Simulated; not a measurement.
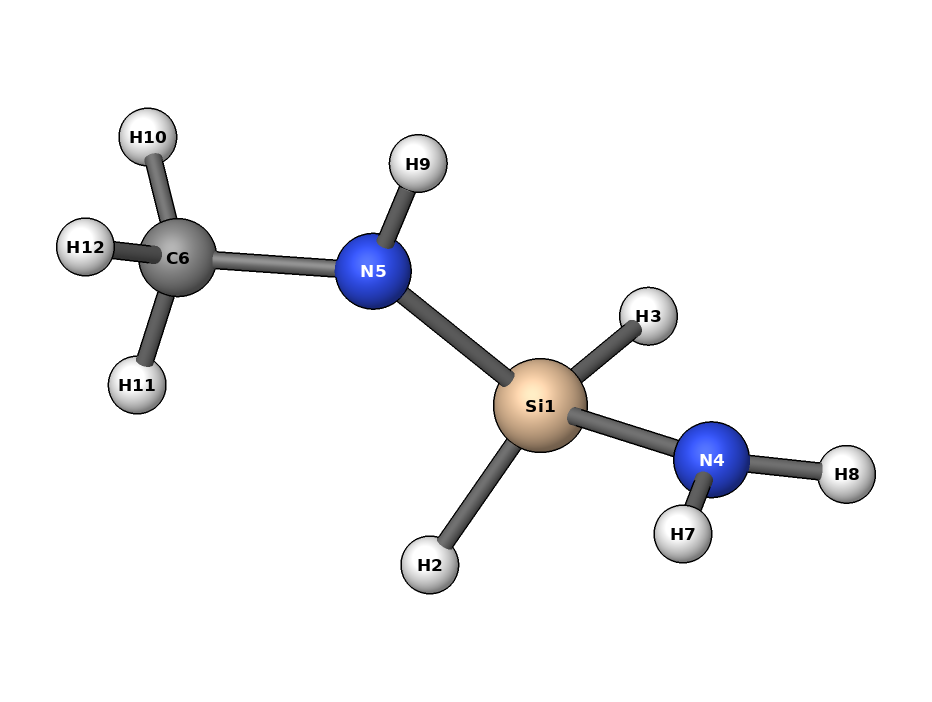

The questions are on Mulliken charges. Computed geometry: PBE0-D4/def2-TZVP optimisation. Properties computed with RKS PBE0-D4/def2-TZVP.

List the Mulliken charges.

```json
{"atom": "Si1", "value (e)": "0.41"}
{"atom": "H2", "value (e)": "−0.07"}
{"atom": "H3", "value (e)": "−0.07"}
{"atom": "N4", "value (e)": "−0.63"}
{"atom": "N5", "value (e)": "−0.42"}
{"atom": "C6", "value (e)": "−0.26"}
{"atom": "H7", "value (e)": "0.24"}
{"atom": "H8", "value (e)": "0.24"}
{"atom": "H9", "value (e)": "0.21"}
{"atom": "H10", "value (e)": "0.12"}
{"atom": "H11", "value (e)": "0.12"}
{"atom": "H12", "value (e)": "0.12"}
```

Mulliken values depend strongly on the basis set and can even reverse the polarity of a bond.

Timing: the PBE0-D4/def2-TZVP vibrational analysis behind this (12 atoms in its input) needed 58 s on 8 threads of Arm Neoverse V2. The host was shared, and the program was a development build.
